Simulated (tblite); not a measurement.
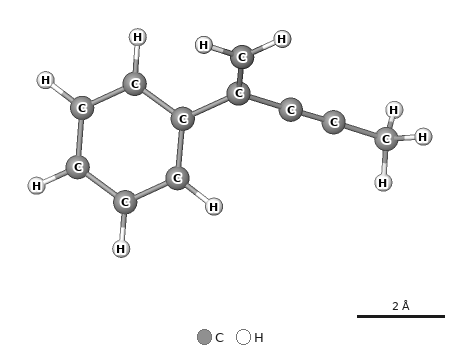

Starting structure of C11H10. A ball-and-stick model, seen at a tilt.

These are results of GFN2-xTB geometry optimisation, gas phase (tblite 0.8.0), not measurements.

```xyz
21

C     0.7539    2.2119    0.9548
C     0.6053    0.9856    0.4336
C     1.7886    0.2428    0.0841
C     2.7613   -0.3651   -0.2344
C     3.9550   -1.1292   -0.5949
C    -0.7342    0.3758    0.2815
C    -0.9837   -0.9138    0.7607
C    -2.2390   -1.4949    0.6158
C    -3.2600   -0.8018   -0.0272
C    -3.0295    0.4824   -0.5136
C    -1.7678    1.0652   -0.3663
H    -0.1135    2.8000    1.2735
H     1.7195    2.6665    1.0974
H     3.7974   -2.2027   -0.4780
H     4.8075   -0.8295    0.0186
H     4.2152   -0.9442   -1.6367
H    -0.2004   -1.4759    1.2722
H    -2.4297   -2.5066    0.9918
H    -4.2455   -1.2497   -0.1427
H    -3.8123    1.0310   -1.0176
H    -1.5969    2.0692   -0.7627
```

> Predict the outcome.

After 118 geometry steps the energy has fallen by 0.107 eV. H17 moves most after the best rigid fit: 0.53 Å. Largest moves by element: H 0.53 Å, C 0.30 Å. Among the contacts that change: C2–C3 1.440 → 1.420 Å, C1–H12 1.095 → 1.076 Å, C4–C5 1.462 → 1.445 Å, C10–C11 1.398 → 1.382 Å. Among the angles between lasting bonds that change: C3–C2–C6 120.4° → 116.2°, C1–C2–C6 121.1° → 123.4°, C1–C2–C3 118.4° → 120.4°.

Final geometry:

```xyz
21

C     0.7425    2.3562    0.7487
C     0.5975    1.0817    0.3731
C     1.7362    0.2781    0.1030
C     2.6938   -0.4091   -0.1363
C     3.8442   -1.2368   -0.4191
C    -0.7122    0.4211    0.2325
C    -0.8412   -0.9406    0.4985
C    -2.0696   -1.5648    0.3907
C    -3.1854   -0.8430    0.0009
C    -3.0640    0.5070   -0.2830
C    -1.8387    1.1359   -0.1668
H    -0.1020    2.9787    0.9886
H     1.7177    2.8025    0.8448
H     3.5970   -2.2871   -0.2620
H     4.6731   -0.9659    0.2352
H     4.1549   -1.1007   -1.4553
H     0.0303   -1.5035    0.8005
H    -2.1573   -2.6196    0.6081
H    -4.1452   -1.3306   -0.0866
H    -3.9289    1.0722   -0.5999
H    -1.7514    2.1856   -0.4057
```

The end point in the same view:

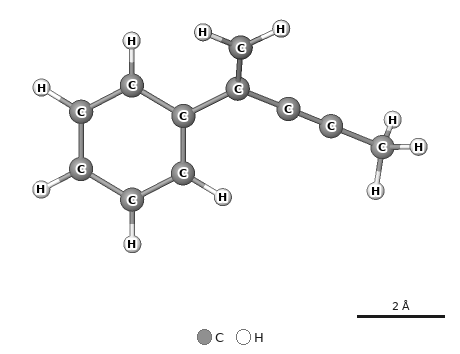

Time and hardware: the GFN2-xTB geometry optimisation behind this (21 atoms in its input) took 0.71 s of wall time on one thread of Intel Xeon 6975P-C, with a peak memory of 0.18 GiB. The host was shared with other jobs, which can slow a run.
